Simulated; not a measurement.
**InH2Cl2O2: geometry relaxation**

InH2Cl2O2, multiplicity 2, computed with UKS PBE0-D4/def2-SVP.

The input holds or restrains some coordinates. It belongs to a series of runs on one base structure; here: pulled along the bonds that form and break, towards end B. Figures and captions count atoms from 1; the log counts them from 0 in places.

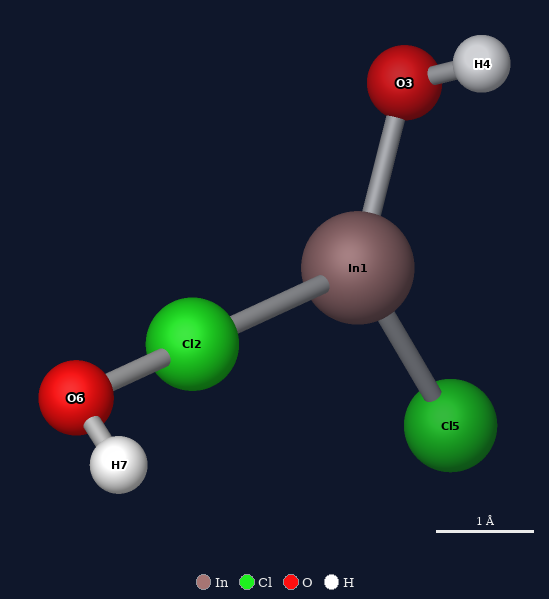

Fig. 1: The starting structure (ball-and-stick view, seen at a tilt; atoms are numbered from 1 in the order of the input). Sticks mark near contacts.

### Key numbers

| quantity | value |
| --- | --- |
| outcome | converged under the restraints of the input |
| total energy | −34321.1840 eV |
| mean-field energy | −34321.0655 eV |
| ⟨S²⟩ | 0.756 |
| largest force (length of the vector) at the end, held atoms and coordinates included | 1.663 eV/Å |
| hardware | 4 threads of Arm Neoverse V2, 24 GiB of memory available, shared host |
| wall time | 21 s (CPU time 77 s) |
| peak memory | 0.35 GiB |

### Input
```yaml
crystal:
  periodic: [false, false, false]
  atoms:
    - { symbol: In, position_ang: [0.0, 0.0, 0.0] }
    - { symbol: Cl, position_ang: [0.0, 0.0, 2.69] }
    - { symbol: O, position_ang: [1.7233, 0.0, -0.995] }
    - { symbol: H, position_ang: [2.0232, -0.9519, -1.1499] }
    - { symbol: Cl, position_ang: [-2.113, 0.0, -1.22] }
    - { symbol: O, position_ang: [0.0, 0.0, 4.58] }
    - { symbol: H, position_ang: [-0.5144, -0.8011, 4.9171] }
magnetization:
  spin_polarized: true
  initial_magnetization: 1
basis:
  gaussian: { orbitals: def2-SVP }
hamiltonian:
  xc: pbe0
  dispersion: d4
relax:
  f_tol: 0.15
  max_steps: 25
  restrain:
    - { distance: [1, 5], at: 1.59, k: 30.0 }
    - { distance: [0, 1], at: 3.64, k: 30.0 }
```

Run as:
```bash
dft run input.yaml --threads 4 --pin off --max-ram 5120MiB --backend cpu --events-out ev --progress --plain --runs-dir out
```

### Output
```
The last accepted step is kept in [file] (removed where the run ends without a failure and the disk answers)
Engine: dft, aarch64-unknown-linux-gnu
Functional definition: PBE0
  parameter a = 0.25
  parameter kappa = 0.804
  parameter beta = 0.06672455060314922
  exchange = (1 - a)*pbe_x(kappa = kappa, mu = beta*pi^2/3) + a*exact_x
  correlation = pbe_c(beta = beta)
1098 factors; integrals over basis functions are off by at most 2.7e-4 eV
mean field evaluation 1: about -34311.6370 eV, gradient 4.8e1 eV
mean field evaluation 2: about -34195.1193 eV, gradient 1.4e2 eV
mean field evaluation 4: about -34320.5939 eV, gradient 9.3e0 eV
mean field evaluation 8: about -34321.0755 eV, gradient 3.5e-1 eV
mean field evaluation 16: about -34321.1168 eV, gradient 2.6e-3 eV
mean field evaluation 32: about -34321.0953 eV, gradient 1.2e0 eV
mean field -34321.11683821 eV, -1261.2777801155 hartree, gradient 3.3e-5 eV, S^2 0.782001; 2 other end points of the search recorded, 0 dependent functions left out
the calculation of the forces begins
reference -34321.11687524 eV, -1261.2777814764 hartree; 37, 36 occupied and 63, 64 virtual orbitals, 1098 factors
relax step   1: F+E_penalty+E_count = -34321.24473562 eV  Δ(F+E_penalty+E_count) = +0.000e0 eV  max|allowed force component| = 1.840e0 eV/Å  E_restraint = 14.88750000 eV  max|allowed force component, restraints' pulls added| = 3.611e1 eV/Å  Δτ_max = 0.0000 Å  (66 SCF iters, accepted)
  distance Cl 1 - O 5 = 1.8900 Å
  distance In 0 - Cl 1 = 2.6900 Å
these checks for a lower state are left out or cut short: starts, cluster_reference, orbital_swaps, neighbouring_geometries, increment
1098 factors; integrals over basis functions are off by at most 4.0e-4 eV
mean field -34320.94093978 eV, -1261.2713159676 hartree, gradient 2.0e-5 eV, S^2 0.757635; 0 other end points of the search recorded, 0 dependent functions left out
the calculation of the forces begins
reference -34320.94097635 eV, -1261.2713173115 hartree; 37, 36 occupied and 63, 64 virtual orbitals, 1098 factors
relax step   2: F+E_penalty+E_count = -34321.06981789 eV  Δ(F+E_penalty+E_count) = +1.749e-1 eV  max|allowed force component| = 1.647e0 eV/Å  E_restraint = 5.18811989 eV  max|allowed force component, restraints' pulls added| = 2.091e1 eV/Å  Δτ_max = 0.1930 Å  (44 SCF iters, accepted)
  distance Cl 1 - O 5 = 1.7295 Å
  distance In 0 - Cl 1 = 3.0687 Å
these checks for a lower state are left out or cut short: starts, cluster_reference, orbital_swaps, neighbouring_geometries, increment
1098 factors; integrals over basis functions are off by at most 5.9e-4 eV
mean field -34320.53516438 eV, -1261.2564039968 hartree, gradient 9.3e-6 eV, S^2 0.754539; 0 other end points of the search recorded, 0 dependent functions left out
the calculation of the forces begins
reference -34320.53520087 eV, -1261.2564053377 hartree; 37, 36 occupied and 63, 64 virtual orbitals, 1098 factors
relax step   3: F+E_penalty+E_count = -34320.65850059 eV  Δ(F+E_penalty+E_count) = +4.113e-1 eV  max|allowed force component| = 4.652e0 eV/Å  E_restraint = 0.64665569 eV  max|allowed force component, restraints' pulls added| = 4.933e0 eV/Å  Δτ_max = 0.1983 Å  (37 SCF iters, accepted)
  distance Cl 1 - O 5 = 1.5721 Å
  distance In 0 - Cl 1 = 3.4331 Å
these checks for a lower state are left out or cut short: starts, cluster_reference, orbital_swaps, neighbouring_geometries, increment
1098 factors; integrals over basis functions are off by at most 5.1e-4 eV
mean field -34320.91158388 eV, -1261.2702371582 hartree, gradient 3.0e-5 eV, S^2 0.756018; 0 other end points of the search recorded, 0 dependent functions left out
the calculation of the forces begins
reference -34320.91162032 eV, -1261.2702384975 hartree; 37, 36 occupied and 63, 64 virtual orbitals, 1098 factors
relax step   4: F+E_penalty+E_count = -34321.02928905 eV  Δ(F+E_penalty+E_count) = -3.708e-1 eV  max|allowed force component| = 1.605e0 eV/Å  E_restraint = 0.05065017 eV  max|allowed force component, restraints' pulls added| = 9.190e-1 eV/Å  Δτ_max = 0.1914 Å  (38 SCF iters, accepted)
  distance Cl 1 - O 5 = 1.6465 Å
  distance In 0 - Cl 1 = 3.6265 Å
these checks for a lower state are left out or cut short: starts, cluster_reference, orbital_swaps, neighbouring_geometries, increment
1098 factors; integrals over basis functions are off by at most 5.1e-4 eV
mean field evaluation 64: about -34320.9703 eV, gradient 2.7e-5 eV
mean field -34320.97025060 eV, -1261.2723931204 hartree, gradient 2.7e-5 eV, S^2 0.755953; 0 other end points of the search recorded, 0 dependent functions left out
the calculation of the forces begins
reference -34320.97028722 eV, -1261.2723944663 hartree; 37, 36 occupied and 63, 64 virtual orbitals, 1098 factors
relax step   5: F+E_penalty+E_count = -34321.08806527 eV  Δ(F+E_penalty+E_count) = -5.878e-2 eV  max|allowed force component| = 1.633e0 eV/Å  E_restraint = 0.04763672 eV  max|allowed force component, restraints' pulls added| = 4.584e-1 eV/Å  Δτ_max = 0.1189 Å  (37 SCF iters, accepted)
  distance Cl 1 - O 5 = 1.6455 Å
  distance In 0 - Cl 1 = 3.6300 Å
these checks for a lower state are left out or cut short: starts, cluster_reference, orbital_swaps, neighbouring_geometries, increment
1098 factors; integrals over basis functions are off by at most 5.3e-4 eV
mean field -34321.01394731 eV, -1261.2739989447 hartree, gradient 2.6e-5 eV, S^2 0.756077; 0 other end points of the search recorded, 0 dependent functions left out
the calculation of the forces begins
reference -34321.01398383 eV, -1261.2740002869 hartree; 37, 36 occupied and 63, 64 virtual orbitals, 1098 factors
relax step   6: F+E_penalty+E_count = -34321.13233497 eV  Δ(F+E_penalty+E_count) = -4.427e-2 eV  max|allowed force component| = 1.720e0 eV/Å  E_restraint = 0.04108904 eV  max|allowed force component, restraints' pulls added| = 2.663e-1 eV/Å  Δτ_max = 0.1999 Å  (43 SCF iters, accepted)
  distance Cl 1 - O 5 = 1.6422 Å
  distance In 0 - Cl 1 = 3.6359 Å
these checks for a lower state are left out or cut short: starts, cluster_reference, orbital_swaps, neighbouring_geometries, increment
1098 factors; integrals over basis functions are off by at most 5.2e-4 eV
mean field -34321.04543855 eV, -1261.2751562264 hartree, gradient 2.6e-5 eV, S^2 0.755747; 0 other end points of the search recorded, 0 dependent functions left out
the calculation of the forces begins
reference -34321.04547483 eV, -1261.2751575597 hartree; 37, 36 occupied and 63, 64 virtual orbitals, 1098 factors
relax step   7: F+E_penalty+E_count = -34321.16393871 eV  Δ(F+E_penalty+E_count) = -3.160e-2 eV  max|allowed force component| = 1.714e0 eV/Å  E_restraint = 0.04148514 eV  max|allowed force component, restraints' pulls added| = 2.046e-1 eV/Å  Δτ_max = 0.1905 Å  (36 SCF iters, accepted)
  distance Cl 1 - O 5 = 1.6425 Å
  distance In 0 - Cl 1 = 3.6368 Å
these checks for a lower state are left out or cut short: starts, cluster_reference, orbital_swaps, neighbouring_geometries, increment
1098 factors; integrals over basis functions are off by at most 4.9e-4 eV
mean field -34321.06546019 eV, -1261.2758920083 hartree, gradient 1.5e-5 eV, S^2 0.755772; 0 other end points of the search recorded, 0 dependent functions left out
the calculation of the forces begins
reference -34321.06549664 eV, -1261.2758933478 hartree; 37, 36 occupied and 63, 64 virtual orbitals, 1098 factors
relax step   8: F+E_penalty+E_count = -34321.18398127 eV  Δ(F+E_penalty+E_count) = -2.004e-2 eV  max|allowed force component| = 1.637e0 eV/Å  E_restraint = 0.04479639 eV  max|allowed force component, restraints' pulls added| = 8.969e-2 eV/Å  Δτ_max = 0.2000 Å  (40 SCF iters, accepted)
  distance Cl 1 - O 5 = 1.6446 Å
  distance In 0 - Cl 1 = 3.6372 Å
1098 factors; integrals over basis functions are off by at most 4.9e-4 eV
mean field evaluation 96: about -34321.0535 eV, gradient 1.4e0 eV
```

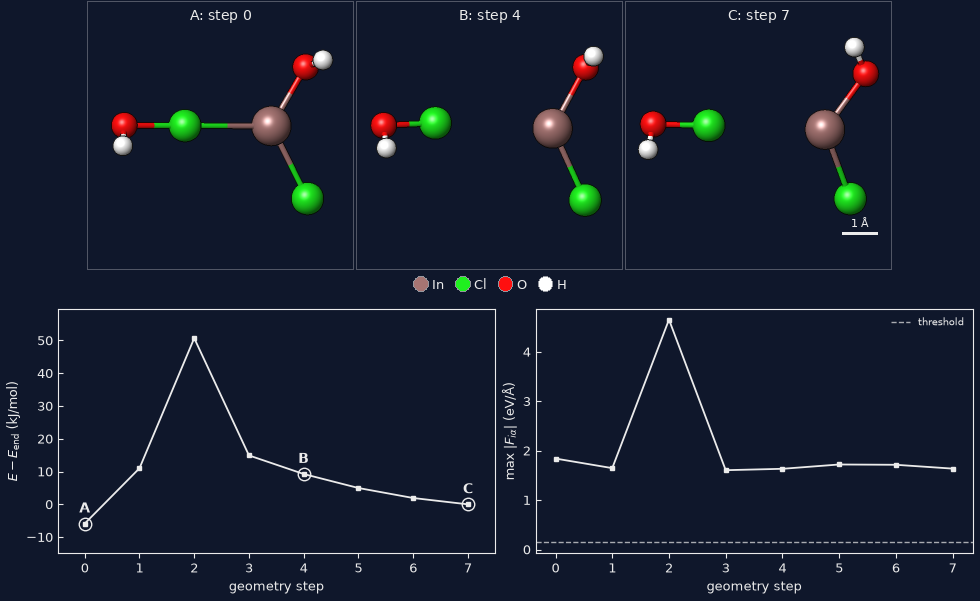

Fig. 2: Frames of the restrained relaxation (ball-and-stick view, seen at a tilt) above the curves, on which the letters mark them (the first geometry is step 0 here and step 1 in the log).

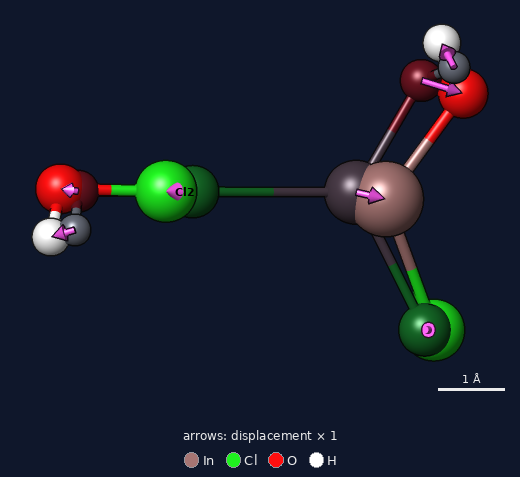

Fig. 3: Start (faint) and end (solid) with the displacements as pink arrows, at true length (ball-and-stick view, seen at a tilt). The two geometries are laid on each other by the best rigid fit. After 7 geometry steps the energy has risen by 5.86 kJ/mol. Largest force component: 1.8 eV/Å at the start, 1.6 eV/Å at the end. O3 moves most after the best rigid fit: 0.67 Å. By element the largest moves are O 0.67 Å, Cl 0.64 Å, H 0.54 Å, In 0.48 Å. Among the contacts that change: In1–Cl2 2.690 → 3.637 Å, Cl2–O6 1.890 → 1.645 Å, In1–Cl5 2.440 → 2.378 Å, O3–H4 1.010 → 0.968 Å. Bonds break: In1–Cl2 (2.69 → 3.64 Å). Among the angles that change: Cl2–O6–H7 109.5° → 104.5°, O3–In1–Cl5 120.0° → 115.6°, In1–O3–H4 109.5° → 111.6°. (Atoms are counted from 1 in the order of the input.)

```
mean field -34321.06546019 eV, -1261.2758920083 hartree, gradient 1.5e-5 eV, S^2 0.755772; 1 other end points of the search recorded, 0 dependent functions left out
the calculation of the forces begins
reference -34321.06549664 eV, -1261.2758933478 hartree; 37, 36 occupied and 63, 64 virtual orbitals, 1098 factors
Total energy: -34321.18401772 eV, -1261.2802489173 hartree
Atom 0 at    -0.074778    -0.272301    -0.383892 Å, force     0.025558    -0.001597     0.089710 eV/Å
Atom 1 at     0.033578    -0.305847     3.251502 Å, force     0.000520    -0.294346    -1.636836 eV/Å
Atom 2 at     1.557097    -0.282538    -1.582533 Å, force     0.014217    -0.027909     0.063249 eV/Å
Atom 3 at     2.354132    -0.536989    -1.096686 Å, force    -0.027092     0.027340    -0.039386 eV/Å
Atom 4 at    -2.135804     0.231110    -1.458774 Å, force    -0.008042     0.004967     0.002599 eV/Å
Atom 5 at     0.034590    -0.000722     4.867523 Å, force    -0.017402     0.267844     1.519115 eV/Å
Atom 6 at    -0.649714    -0.585713     5.225061 Å, force     0.012242     0.023702     0.001550 eV/Å
Dipole moment:     0.190242    -0.411029     0.687830 e Å
```

### Trajectory as extended XYZ (Å, eV, eV/Å), 8 frames, from step=1 to step=8
```
7
Properties=species:S:1:pos:R:3:forces:R:3 step=1 energy=-34321.24474
In    0.0000    0.0000    0.0000   -1.0921  -0.0385   0.4828
Cl    0.0000    0.0000    2.6900   -0.1092  -0.1434  -1.3948
O     1.7233    0.0000   -0.9950    0.7554  -1.8403  -0.4173
H     2.0232   -0.9519   -1.1499   -0.4859   1.8202   0.2780
Cl   -2.1130    0.0000   -1.2200    0.8141   0.0155   0.5119
O     0.0000    0.0000    4.5800   -0.6023  -0.9658   1.5885
H    -0.5144   -0.8011    4.9171    0.7199   1.1523  -1.0492
7
Properties=species:S:1:pos:R:3:forces:R:3 step=2 energy=-34321.06982
In   -0.0182   -0.0004   -0.1922   -1.0583   0.1010   1.5411
Cl   -0.0011   -0.0012    2.8765   -0.1511  -0.2059  -0.4194
O     1.7408   -0.0081   -1.0082    1.6467  -1.0875  -0.9810
H     2.0224   -0.9442   -1.1491   -0.0708   0.9766   0.0758
Cl   -2.1114    0.0002   -1.2204   -0.5072   0.0077  -0.3761
O    -0.0014   -0.0024    4.6060   -0.3211  -0.5300   0.9146
H    -0.5120   -0.7969    4.9096    0.4618   0.7381  -0.7550
7
Properties=species:S:1:pos:R:3:forces:R:3 step=3 energy=-34320.65850
In   -0.0392    0.0077   -0.3582   -0.4007   0.1535   1.7869
Cl    0.0008   -0.0070    3.0747    0.0761   0.1162  -4.6515
O     1.7856   -0.0171   -1.0383    1.3061  -0.0743  -0.8295
H     2.0357   -0.9422   -1.1539    0.3062  -0.0818  -0.0905
Cl   -2.1531    0.0006   -1.2518   -1.2044   0.0008  -0.7681
O    -0.0016   -0.0034    4.6468   -0.2398  -0.3733   4.3976
H    -0.5091   -0.7916    4.9029    0.1564   0.2588   0.1552
7
Properties=species:S:1:pos:R:3:forces:R:3 step=4 energy=-34321.02929
In   -0.0653    0.0290   -0.4329   -0.0918   0.0244   0.6043
Cl    0.0457    0.0391    3.1919    0.0256   0.0393  -1.6049
O     1.7920   -0.0319   -1.2280    0.3918  -0.9190  -0.2290
H     2.1339   -0.9558   -1.1649   -0.2332   0.8840  -0.0507
Cl   -2.2353    0.0131   -1.4173   -0.0578   0.0108  -0.1997
O    -0.0137   -0.0310    4.8358    0.0649   0.0961   1.5033
H    -0.5382   -0.8155    5.0375   -0.0994  -0.1356  -0.0233
7
Properties=species:S:1:pos:R:3:forces:R:3 step=5 energy=-34321.08807
In   -0.0646   -0.0360   -0.3708   -0.0799   0.0096   0.3697
Cl    0.0708    0.0479    3.2557    0.0482   0.0704  -1.6332
O     1.7209   -0.0363   -1.3232    0.1857  -0.4584  -0.1167
H     2.1331   -0.9139   -1.2101   -0.0596   0.4266  -0.0414
Cl   -2.1586    0.0277   -1.5032   -0.0370   0.0296  -0.0936
O     0.0004   -0.0473    4.8969    0.0334   0.0266   1.5083
H    -0.5830   -0.7951    5.0769   -0.0910  -0.1045   0.0067
7
Properties=species:S:1:pos:R:3:forces:R:3 step=6 energy=-34321.13234
In   -0.0746   -0.1986   -0.3339    0.0285   0.0369  -0.0333
Cl    0.0725   -0.0251    3.2949    0.0406   0.0080  -1.7203
O     1.6048   -0.0892   -1.4771   -0.0046  -0.2663   0.1448
H     2.2272   -0.7808   -1.2002   -0.0043   0.2187  -0.0554
Cl   -2.0999    0.1169   -1.5498   -0.0120   0.0248   0.0525
O     0.0260   -0.0526    4.9362   -0.0265  -0.0102   1.6010
H    -0.6368   -0.7237    5.1520   -0.0219  -0.0120   0.0107
7
Properties=species:S:1:pos:R:3:forces:R:3 step=7 energy=-34321.16394
In   -0.0956   -0.2913   -0.3790   -0.0291  -0.0132   0.1509
Cl    0.0301   -0.1059    3.2509   -0.0152  -0.1042  -1.7142
O     1.5793   -0.1970   -1.5013    0.1724  -0.0922  -0.0884
H     2.3524   -0.6532   -1.1346   -0.2046   0.1189   0.0277
Cl   -2.1550    0.2076   -1.4760    0.0684   0.0022   0.0216
O     0.0327   -0.0297    4.8916    0.0044   0.0747   1.6160
H    -0.6248   -0.6836    5.1708    0.0037   0.0137  -0.0136
7
Properties=species:S:1:pos:R:3:forces:R:3 step=8 energy=-34321.18398
In   -0.0748   -0.2723   -0.3839    0.0256  -0.0016   0.0897
Cl    0.0336   -0.3058    3.2515    0.0005  -0.2943  -1.6368
O     1.5571   -0.2825   -1.5825    0.0142  -0.0279   0.0632
H     2.3541   -0.5370   -1.0967   -0.0271   0.0273  -0.0394
Cl   -2.1358    0.2311   -1.4588   -0.0080   0.0050   0.0026
O     0.0346   -0.0007    4.8675   -0.0174   0.2678   1.5191
H    -0.6497   -0.5857    5.2251    0.0122   0.0237   0.0015
```
